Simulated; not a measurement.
# Which axis? Three views of BeS

BeS in the hexagonal space group P6₃/mmc, a = 3.437 Å and c = 7.598 Å. This is the relaxed structure, by PBEsol.

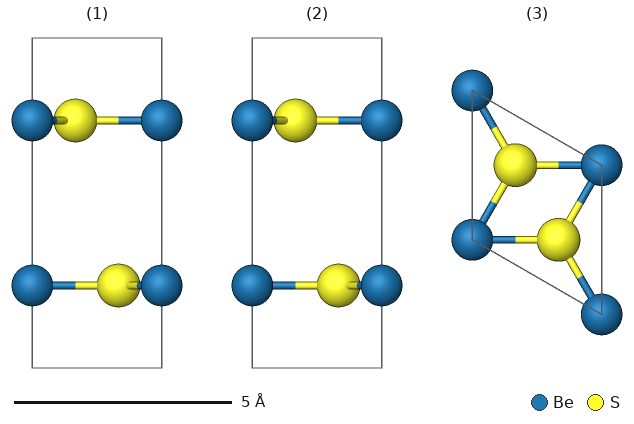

## Exercises

1. Which panel looks down c?

## Answers

1. Panel (3). Down c the outline of a hexagonal cell is a rhombus with angles of 60° and 120°, 3.44 Å on a side. The other two show rectangles of 2.98 by 7.60 Å, since a and b make an angle of 120° and so one of them is seen foreshortened.

Atoms that lie behind one another merge in such a view: the 10 balls drawn show at 6 places down a, 6 places down b and 6 places down c.

The structure was constructed for the calculation and doesn't come from an experiment.

Run time: 1.2 s on 4 threads of Arm Neoverse V2, shared host (cell relaxation, PBEsol, BeS, 4 atoms, k-mesh 9×9×4, cutoff 420 eV).
